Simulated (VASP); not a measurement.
# C (Diamond): what each functional gives, and what it costs, part 2 of 5

How does the gap of C (Diamond) depend on the functional? LASPH is on for some levels and off for others; the table marks which. The start is a cell from a database of measured crystal structures.

VASP 6.6.1, plane waves and PAW; the level of theory is named at each step.

So far, least gap on mesh and path (eV): step 2 (bands, level LDA) 4.10; step 3 (bands, level PBE) 4.13.

## Step 4: Bands with r2SCAN

This step: r2SCAN; plane waves and PAW (C) (VASP 6.6.1).

r2SCAN adds the kinetic-energy density, costs more than a GGA and is run with LASPH.

Input file INCAR:

```
SYSTEM = C
PREC = Accurate
ENCUT = 520
EDIFF = 1E-06
NELM = 100
ISMEAR = 0
SIGMA = 0.02
LREAL = .FALSE.
ALGO = Normal
METAGGA = R2SCAN
LASPH = .TRUE.
NBANDS = 16
LORBIT = 11
LWAVE = .FALSE.
LCHARG = .FALSE.
KPAR = 4
```

Input file POSCAR:

```
C
1.0
    0.0000000000      1.7833700000      1.7833700000
    1.7833700000      0.0000000000      1.7833700000
    1.7833700000      1.7833700000      0.0000000000
C
2
Direct
    0.0000000000      0.0000000000      0.0000000000
    0.2500000000      0.2500000000      0.2500000000
```

Input file KPOINTS:

```
Automatic mesh
0
Gamma
7 7 7
0 0 0
```

Input file KPOINTS_OPT:

```
Line mode
16
Line-mode
Reciprocal
  0.00000000   0.00000000   0.00000000 GAMMA
  0.50000000   0.00000000   0.50000000 X

  0.50000000   0.00000000   0.50000000 X
  0.50000000   0.25000000   0.75000000 W

  0.50000000   0.25000000   0.75000000 W
  0.37500000   0.37500000   0.75000000 K

  0.37500000   0.37500000   0.75000000 K
  0.00000000   0.00000000   0.00000000 GAMMA

  0.00000000   0.00000000   0.00000000 GAMMA
  0.50000000   0.50000000   0.50000000 L

  0.50000000   0.50000000   0.50000000 L
  0.62500000   0.25000000   0.62500000 U

  0.62500000   0.25000000   0.62500000 U
  0.50000000   0.25000000   0.75000000 W

  0.50000000   0.25000000   0.75000000 W
  0.50000000   0.50000000   0.50000000 L

  0.50000000   0.50000000   0.50000000 L
  0.37500000   0.37500000   0.75000000 K

  0.62500000   0.25000000   0.62500000 U
  0.50000000   0.00000000   0.50000000 X
```

Potentials, in the order of the species: C (PBE family, release 64).

Command:

```bash
> mpirun -np 4 vasp_std
```

Numbers of over 12 decimals in the logs are rounded to 6 here.

Log:

```text
[banner, memory and clock lines left out]
running    4 mpi-ranks, on    1 nodes
[...]
[... a notice as in an earlier step ...]

 LDA part: xc-table for (None), standard interpolation
 POSCAR, INCAR and KPOINTS ok, starting setup
[...]
entering main loop
       N       E                     dE             d eps       ncg     rms          rms(c)
DAV:   1     0.117525478419E+01    0.11753E+01   -0.45971E+03   640   0.511E+02
DAV:   2    -0.216207336421E+02   -0.22796E+02   -0.22064E+02   864   0.115E+02
DAV:   3    -0.219427657423E+02   -0.32203E+00   -0.32192E+00   720   0.102E+01
DAV:   4    -0.219429984181E+02   -0.23268E-03   -0.23267E-03   848   0.345E-01
[...]
DAV:   8    -0.196539544587E+02   -0.10850E-02   -0.61545E-03   744   0.504E-01    0.405E-01
DAV:   9    -0.196543441699E+02   -0.38971E-03   -0.16889E-04   704   0.103E-01    0.203E-02
DAV:  10    -0.196543446495E+02   -0.47969E-06   -0.17246E-06   832   0.889E-03
   1 F= -.19654345E+02 E0= -.19654345E+02  d E =-.183668-111
 Start KPOINTS_OPT (optional k-point list driver)
k-point batch [1-20\160]
       N       E                     dE             ncg
DAV:   1     0.635205687093E+03   -0.52366E+04      640
DAV:   2     0.186470805120E+03   -0.44873E+03      856
DAV:   3     0.180031732450E+03   -0.64391E+01      704
DAV:   4     0.180027833957E+03   -0.38985E-02      824
DAV:   5     0.180027831061E+03   -0.28961E-05      728
DAV:   6     0.180027831058E+03   -0.23176E-08      656
[...]
k-point batch [141-160\160]
       N       E                     dE             ncg
DAV:   1     0.375659466981E+03   -0.93333E+04      648
DAV:   2    -0.904859360508E+02   -0.46615E+03      856
DAV:   3    -0.962439491545E+02   -0.57580E+01      792
DAV:   4    -0.962474154096E+02   -0.34663E-02      808
DAV:   5    -0.962474177701E+02   -0.23605E-05      792
DAV:   6    -0.962474177720E+02   -0.19451E-08      656
```

Run time: 42 s. Hardware: 4 MPI ranks of AMD EPYC 7R43, shared host; peak memory 0.34 GiB.

From OUTCAR (step 4):

```text
  Total       -0.0906303     -0.0906303     -0.0906303      0.0000000      0.0000000      0.0000000
  in kB      -12.8005858    -12.8005858    -12.8005858      0.0000000      0.0000000      0.0000000
  external PRESSURE =     -12.8005858 kB  Pullay stress =       0.0000000 kB

 POSITION                                       TOTAL-FORCE (eV/Angst)
 -----------------------------------------------------------------------------------
      0.00000      0.00000      0.00000        -0.000000      0.000000     -0.000000
      0.89168      0.89168      0.89168         0.000000     -0.000000      0.000000
 -----------------------------------------------------------------------------------
    total drift:                                0.000000      0.000000      0.000000

  FREE ENERGIE OF THE ION-ELECTRON SYSTEM (eV)
  ---------------------------------------------------
  free  energy   TOTEN  =       -19.6543446495 eV

  energy  without entropy=      -19.6543446495  energy(sigma->0) =      -19.65434465

[... 2 parts as in an earlier step ...]

[... 1 further part left out ...]
[key lines of the parts left out:]
E-fermi :  10.0285
```

The PAW data sets were made with PBE, which is usual practice but a small mismatch for other functionals.

The electronic bands at the labelled points (eV, zero at the valence-band top; v1 is the highest filled band, c1 the lowest empty one):

```csv
point,v3,v2,v1,c1,c2,c3
Γ,0.00,0.00,0.00,5.84,5.84,5.84
X,-13.59,-6.66,-6.66,5.00,5.00,17.88
W,-12.81,-8.72,-8.72,11.26,11.26,12.91
K,-12.49,-9.74,-5.68,5.96,11.31,15.21
Γ,0.00,0.00,0.00,5.84,5.84,5.84
L,-14.04,-2.98,-2.98,8.88,8.88,9.13
U,-12.49,-9.74,-5.68,5.96,11.31,15.21
W,-12.81,-8.72,-8.72,11.26,11.26,12.91
L,-14.04,-2.98,-2.98,8.88,8.88,9.13
K,-12.49,-9.74,-5.68,5.96,11.31,15.21
jump to U,-12.49,-9.74,-5.68,5.96,11.31,15.21
X,-13.59,-6.66,-6.66,5.00,5.00,17.88
```

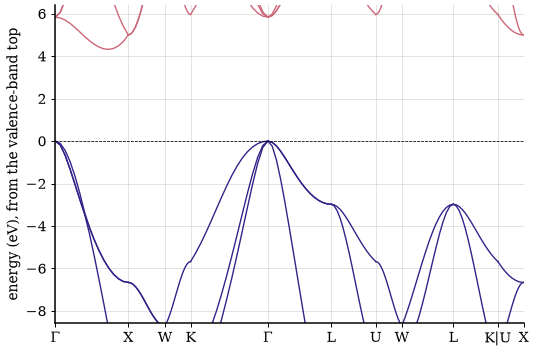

Electronic bands along the path; lines of filled and empty bands in two colours.

The gap is 4.32 eV, indirect, from Γ to a point between the labelled ones. Against LDA that is +0.22 eV; this run took 3.8 times the core time.

## Step 5: Bands with TB-mBJ

This step: TB-mBJ; plane waves and PAW (C) (VASP 6.6.1).

TB-mBJ is a local potential fitted to gaps: it costs far less than a hybrid but gives no energy.

INCAR: that of step 4 with these lines changed.

```diff
@@ -4,3 +4,3 @@
 EDIFF = 1E-06
-NELM = 100
+NELM = 150
 ISMEAR = 0
@@ -9,3 +9,3 @@
 ALGO = Normal
-METAGGA = R2SCAN
+METAGGA = MBJ
 LASPH = .TRUE.
```

POSCAR is that of step 4.

KPOINTS is that of step 4.

KPOINTS_OPT is that of step 4.

Command:

```bash
> mpirun -np 4 vasp_std
```

Log:

```text
[... set-up lines as in an earlier step ...]
 entering main loop
       N       E                     dE             d eps       ncg     rms          rms(c)
DAV:   1     0.191531518277E+02    0.19153E+02   -0.44601E+03   640   0.496E+02
DAV:   2    -0.296532735087E+01   -0.22118E+02   -0.21395E+02   864   0.112E+02
DAV:   3    -0.327798472710E+01   -0.31266E+00   -0.31254E+00   720   0.981E+00
DAV:   4    -0.327821101274E+01   -0.22629E-03   -0.22628E-03   840   0.333E-01
[...]
DAV:  28    -0.133687557882E+01   -0.10059E-04   -0.79502E-12   336   0.164E-05    0.687E-06
DAV:  29    -0.133688026866E+01   -0.46898E-05   -0.11667E-11   344   0.195E-05    0.119E-05
DAV:  30    -0.133688041257E+01   -0.14391E-06   -0.27810E-12   336   0.103E-05
   1 F= -.13368804E+01 E0= -.13368804E+01  d E =-.985364-110
 Start KPOINTS_OPT (optional k-point list driver)
k-point batch [1-20\160]
       N       E                     dE             ncg
DAV:   1     0.662635018773E+03   -0.52092E+04      640
DAV:   2     0.218151091042E+03   -0.44448E+03      856
DAV:   3     0.211946311052E+03   -0.62048E+01      712
DAV:   4     0.211942471987E+03   -0.38391E-02      840
DAV:   5     0.211942468730E+03   -0.32567E-05      736
DAV:   6     0.211942468726E+03   -0.44825E-08      664
[...]
k-point batch [141-160\160]
       N       E                     dE             ncg
DAV:   1     0.418179060742E+03   -0.92908E+04      648
DAV:   2    -0.414244290375E+02   -0.45960E+03      856
DAV:   3    -0.469502919479E+02   -0.55259E+01      816
DAV:   4    -0.469539350366E+02   -0.36431E-02      776
DAV:   5    -0.469539381856E+02   -0.31490E-05      824
DAV:   6    -0.469539381890E+02   -0.34597E-08      640
```

Elapsed: 21 s, on 4 MPI ranks; peak memory 0.4 GiB.

From OUTCAR (step 5):

```text
  Total       -5.5315832     -5.5315832     -5.5315832     -0.0000000      0.0000000     -0.0000000
  in kB     -781.2781304   -781.2781304   -781.2781304     -0.0000000      0.0000000     -0.0000000
  external PRESSURE =    -781.2781304 kB  Pullay stress =       0.0000000 kB

 POSITION                                       TOTAL-FORCE (eV/Angst)
 -----------------------------------------------------------------------------------
      0.00000      0.00000      0.00000        -0.000000     -0.000000     -0.000000
      0.89168      0.89168      0.89168         0.000000      0.000000      0.000000
 -----------------------------------------------------------------------------------
    total drift:                                0.000000      0.000000      0.000000

  FREE ENERGIE OF THE ION-ELECTRON SYSTEM (eV)
  ---------------------------------------------------
  free  energy   TOTEN  =        -1.3368804126 eV

  energy  without entropy=       -1.3368804126  energy(sigma->0) =       -1.33688041

[... 2 parts as in an earlier step ...]

[... 1 further part left out ...]
[key lines of the parts left out:]
E-fermi :   9.7642
```

This functional is a potential without an energy, so its energies, forces and stress mean nothing and are not read.

Electronic bands along the path, in eV, zero at the valence-band top; v1 is the highest filled band, c1 the lowest empty one:

| point | v3 | v2 | v1 | c1 | c2 | c3 |
| --- | --- | --- | --- | --- | --- | --- |
| Γ | 0.00 | 0.00 | 0.00 | 6.62 | 6.62 | 6.62 |
| X | -13.01 | -6.13 | -6.13 | 5.59 | 5.59 | 18.78 |
| W | -12.34 | -7.98 | -7.98 | 11.71 | 11.71 | 13.47 |
| K | -11.95 | -8.93 | -5.20 | 6.55 | 11.79 | 15.98 |
| Γ | 0.00 | 0.00 | 0.00 | 6.62 | 6.62 | 6.62 |
| L | -13.17 | -2.71 | -2.71 | 9.37 | 9.52 | 9.52 |
| U | -11.95 | -8.93 | -5.20 | 6.55 | 11.79 | 15.98 |
| W | -12.34 | -7.98 | -7.98 | 11.71 | 11.71 | 13.47 |
| L | -13.17 | -2.71 | -2.71 | 9.37 | 9.52 | 9.52 |
| K | -11.95 | -8.93 | -5.20 | 6.55 | 11.79 | 15.98 |
| jump to U | -11.95 | -8.93 | -5.20 | 6.55 | 11.79 | 15.98 |
| X | -13.01 | -6.13 | -6.13 | 5.59 | 5.59 | 18.78 |

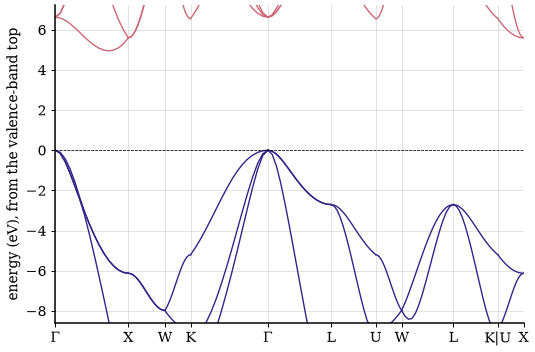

Electronic bands along the path; lines of filled and empty bands in two colours.

The gap is 4.95 eV, indirect, from Γ to a point between the labelled ones. Against LDA that is +0.85 eV; this run took 1.9 times the core time.

## Step 6: Bands with TPSS

This step: TPSS; plane waves and PAW (C) (VASP 6.6.1).

TPSS is an older meta-GGA.

INCAR: that of step 5 with these lines changed.

```diff
@@ -4,3 +4,3 @@
 EDIFF = 1E-06
-NELM = 150
+NELM = 100
 ISMEAR = 0
@@ -9,3 +9,3 @@
 ALGO = Normal
-METAGGA = MBJ
+METAGGA = TPSS
 LASPH = .TRUE.
```

POSCAR is that of step 5.

KPOINTS is that of step 5.

KPOINTS_OPT is that of step 5.

Command:

```bash
> mpirun -np 4 vasp_std
```

Log:

```text
[... set-up lines as in an earlier step ...]
 entering main loop
       N       E                     dE             d eps       ncg     rms          rms(c)
DAV:   1     0.162750352535E+01    0.16275E+01   -0.45475E+03   640   0.507E+02
DAV:   2    -0.207492447751E+02   -0.22377E+02   -0.21592E+02   848   0.114E+02
DAV:   3    -0.210639058655E+02   -0.31466E+00   -0.31452E+00   704   0.100E+01
DAV:   4    -0.210640159696E+02   -0.11010E-03   -0.11010E-03   848   0.241E-01
[...]
DAV:  12    -0.208949183630E+02   -0.82052E-04   -0.10256E-04   688   0.812E-02    0.111E-01
DAV:  13    -0.208949102605E+02    0.81025E-05   -0.21632E-06   776   0.964E-03    0.779E-02
DAV:  14    -0.208949101099E+02    0.15056E-06   -0.15171E-06   720   0.100E-02
   1 F= -.20894910E+02 E0= -.20894910E+02  d E =-.548459E-52
 Start KPOINTS_OPT (optional k-point list driver)
k-point batch [1-20\160]
       N       E                     dE             ncg
DAV:   1     0.688368368411E+03   -0.51835E+04      640
DAV:   2     0.251959396838E+03   -0.43641E+03      856
DAV:   3     0.245590136472E+03   -0.63693E+01      704
DAV:   4     0.245586107121E+03   -0.40294E-02      832
DAV:   5     0.245586103980E+03   -0.31411E-05      736
DAV:   6     0.245586103978E+03   -0.25503E-08      656
[...]
k-point batch [141-160\160]
       N       E                     dE             ncg
DAV:   1     0.438575994497E+03   -0.92704E+04      648
DAV:   2    -0.136875585834E+02   -0.45226E+03      856
DAV:   3    -0.193789422691E+02   -0.56914E+01      784
DAV:   4    -0.193824713102E+02   -0.35290E-02      808
DAV:   5    -0.193824737988E+02   -0.24886E-05      800
DAV:   6    -0.193824738011E+02   -0.23865E-08      664
```

The job ended after 52 s (4 MPI ranks; peak memory 0.39 GiB).

From OUTCAR (step 6):

```text
  Total        0.1303881      0.1303881      0.1303881      0.0000000      0.0000000      0.0000000
  in kB       18.4159492     18.4159492     18.4159492      0.0000000      0.0000000      0.0000000
  external PRESSURE =      18.4159492 kB  Pullay stress =       0.0000000 kB

  FREE ENERGIE OF THE ION-ELECTRON SYSTEM (eV)
  ---------------------------------------------------
  free  energy   TOTEN  =       -20.8949101099 eV

  energy  without entropy=      -20.8949101099  energy(sigma->0) =      -20.89491011

[... 3 parts as in an earlier step ...]

[... 1 further part left out ...]
[key lines of the parts left out:]
E-fermi :   9.9892
```

The electronic bands at the labelled points (eV, zero at the valence-band top; v1 is the highest filled band, c1 the lowest empty one):

```
    point      v3     v2     v1     c1     c2     c3
        Γ    0.00   0.00   0.00   5.82   5.82   5.82
        X  -13.04  -6.37  -6.37   4.77   4.77  17.28
        W  -12.25  -8.43  -8.43  10.76  10.76  12.62
        K  -11.98  -9.44  -5.42   5.72  10.91  14.77
        Γ    0.00   0.00   0.00   5.82   5.82   5.82
        L  -13.60  -2.83  -2.83   8.73   8.73   8.93
        U  -11.98  -9.44  -5.42   5.72  10.91  14.77
        W  -12.25  -8.43  -8.43  10.76  10.76  12.62
        L  -13.60  -2.83  -2.83   8.73   8.73   8.93
        K  -11.98  -9.44  -5.42   5.72  10.91  14.77
jump to U  -11.98  -9.44  -5.42   5.72  10.91  14.77
        X  -13.04  -6.37  -6.37   4.77   4.77  17.28
```

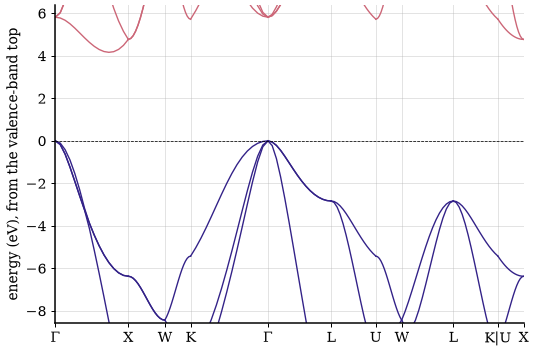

Electronic bands along the path; lines of filled and empty bands in two colours.

The gap is 4.17 eV, indirect, from Γ to a point between the labelled ones. Against LDA that is +0.07 eV; this run took 4.6 times the core time.

## Step 7: Bands with BLYP

This step: BLYP; plane waves and PAW (C) (VASP 6.6.1).

BLYP comes from molecular chemistry and underbinds dense solids.

INCAR: that of step 6 with these lines changed.

```diff
@@ -9,4 +9,7 @@
 ALGO = Normal
-METAGGA = TPSS
-LASPH = .TRUE.
+GGA = B5
+ALDAX = 1
+AGGAX = 1
+AGGAC = 1
+ALDAC = 0
 NBANDS = 16
```

POSCAR is that of step 6.

KPOINTS is that of step 6.

KPOINTS_OPT is that of step 6.

Command:

```bash
> mpirun -np 4 vasp_std
```

Log:

```text
[banner, memory and clock lines left out]
running    4 mpi-ranks, on    1 nodes
[...]
[... a notice as in an earlier step ...]

 LDA part: xc-table for (Slater(with rela. corr.)+VWN5), standard interpolation
 POSCAR, INCAR and KPOINTS ok, starting setup
[...]
entering main loop
       N       E                     dE             d eps       ncg     rms          rms(c)
DAV:   1     0.527529513888E+01    0.52753E+01   -0.44962E+03   640   0.497E+02
DAV:   2    -0.171470698692E+02   -0.22422E+02   -0.21709E+02   864   0.113E+02
DAV:   3    -0.174668670068E+02   -0.31980E+00   -0.31970E+00   720   0.101E+01
DAV:   4    -0.174671329025E+02   -0.26590E-03   -0.26589E-03   848   0.368E-01
[...]
DAV:   9    -0.167158099204E+02    0.43072E-04   -0.67387E-05   800   0.536E-02    0.267E-02
DAV:  10    -0.167158200987E+02   -0.10178E-04   -0.11040E-05   712   0.224E-02    0.111E-02
DAV:  11    -0.167158199547E+02    0.14402E-06   -0.33145E-07   632   0.382E-03
   1 F= -.16715820E+02 E0= -.16715820E+02  d E =-.142280E-14
 Start KPOINTS_OPT (optional k-point list driver)
k-point batch [1-20\160]
       N       E                     dE             ncg
DAV:   1     0.768000717008E+03   -0.51038E+04      640
DAV:   2     0.335315248673E+03   -0.43269E+03      848
DAV:   3     0.329019546180E+03   -0.62957E+01      688
DAV:   4     0.329015235193E+03   -0.43110E-02      848
DAV:   5     0.329015231469E+03   -0.37240E-05      736
DAV:   6     0.329015231466E+03   -0.37714E-08      664
[...]
k-point batch [141-160\160]
       N       E                     dE             ncg
DAV:   1     0.529517333161E+03   -0.91794E+04      648
DAV:   2     0.806428006584E+02   -0.44887E+03      848
DAV:   3     0.749303112078E+02   -0.57125E+01      808
DAV:   4     0.749263503857E+02   -0.39608E-02      824
DAV:   5     0.749263471913E+02   -0.31945E-05      800
DAV:   6     0.749263471886E+02   -0.27013E-08      664
```

It took 14 s on 4 MPI ranks; peak memory 0.35 GiB; 54 s of CPU time.

OUTCAR, selected parts (step 7):

```text
  Total        0.8325517      0.8325517      0.8325517      0.0000000      0.0000000      0.0000000
  in kB      117.5892040    117.5892040    117.5892040      0.0000000      0.0000000      0.0000000
  external PRESSURE =     117.5892040 kB  Pullay stress =       0.0000000 kB

  FREE ENERGIE OF THE ION-ELECTRON SYSTEM (eV)
  ---------------------------------------------------
  free  energy   TOTEN  =       -16.7158199547 eV

  energy  without entropy=      -16.7158199547  energy(sigma->0) =      -16.71581995

[... 3 parts as in an earlier step ...]

[... 1 further part left out ...]
[key lines of the parts left out:]
E-fermi :  10.1149
```

At this level the cell is under a pressure of 11.8 GPa, so at these settings it is away from equilibrium.

The electronic bands at the labelled points (eV, zero at the valence-band top; v1 is the highest filled band, c1 the lowest empty one):

```
    point      v3     v2     v1     c1     c2     c3     c4
        Γ    0.00   0.00   0.00   5.74   5.74   5.74  13.44
        X  -12.57  -6.17  -6.17   5.13   5.13  16.74  16.74
        W  -11.81  -8.10  -8.10  10.88  10.88  12.41  12.41
        K  -11.55  -9.07  -5.25   6.03  10.97  14.38  15.64
        Γ    0.00   0.00   0.00   5.74   5.74   5.74  13.44
        L  -13.10  -2.75  -2.75   8.64   8.64   9.03  15.94
        U  -11.55  -9.07  -5.25   6.03  10.97  14.38  15.64
        W  -11.81  -8.10  -8.10  10.88  10.88  12.41  12.41
        L  -13.10  -2.75  -2.75   8.64   8.64   9.03  15.94
        K  -11.55  -9.07  -5.25   6.03  10.97  14.38  15.64
jump to U  -11.55  -9.07  -5.25   6.03  10.97  14.38  15.64
        X  -12.57  -6.17  -6.17   5.13   5.13  16.74  16.74
```

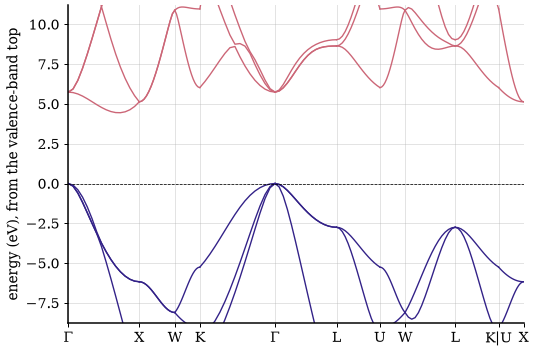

Electronic bands along the path; lines of filled and empty bands in two colours.

The gap is 4.45 eV, indirect, from Γ to a point between the labelled ones. Against LDA that is +0.35 eV; this run took 1.3 times the core time.

[end of part 2 of 5]

[Lines on the potential files, build, host, timing and source positions are cut from VASP's logs without a mark.]

[Logs are printed without paths, hosts, clocks, repeated set-up lines and the standing remarks that a program may print on its own settings, such as how far it seeks lower states.]

[Hosts, paths, dates, database ids (printed as entryN), source tags and the programs' standing remarks are cut or masked in the printed files.]

[A measured line is paired with the nearest computed mode of its activity, which favours agreement.]

[In band tables of VASP the shares of atoms and orbitals are scaled to a sum of 1 inside the atoms' spheres.]
